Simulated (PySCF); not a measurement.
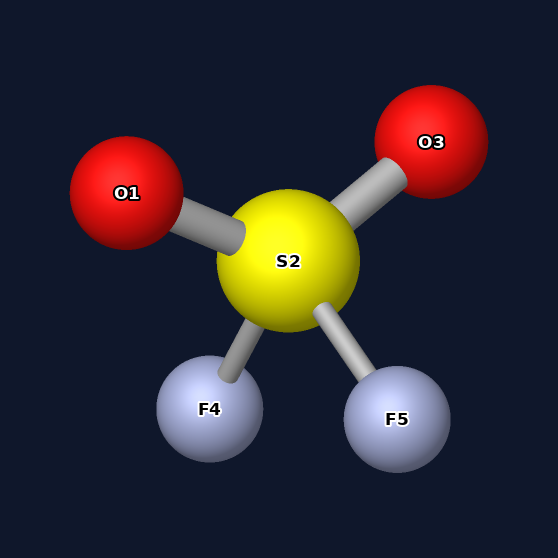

The thickness of each stick grows with its Mayer bond order. Computed geometry: PBE0-D3(BJ)/def2-SVP optimisation. No frequency run is at hand to confirm it as a minimum. Method: PBE0/pcSseg-0 (PySCF 2.14.0).

List the Mayer bond orders of O1–S2, S2–F4 (one bond of each equivalent set).

```json
{"bond": "O1–S2", "Mayer order": "1.38", "length (Å)": "1.424"}
{"bond": "S2–F4", "Mayer order": "0.67", "length (Å)": "1.576"}
```

The PBE0/pcSseg-0 NMR shielding run behind this (5 atoms in its input) took 2.2 s (wall time) on one thread of Arm Neoverse V1, with a peak memory of 0.44 GiB. The host was shared, so the time is rough.
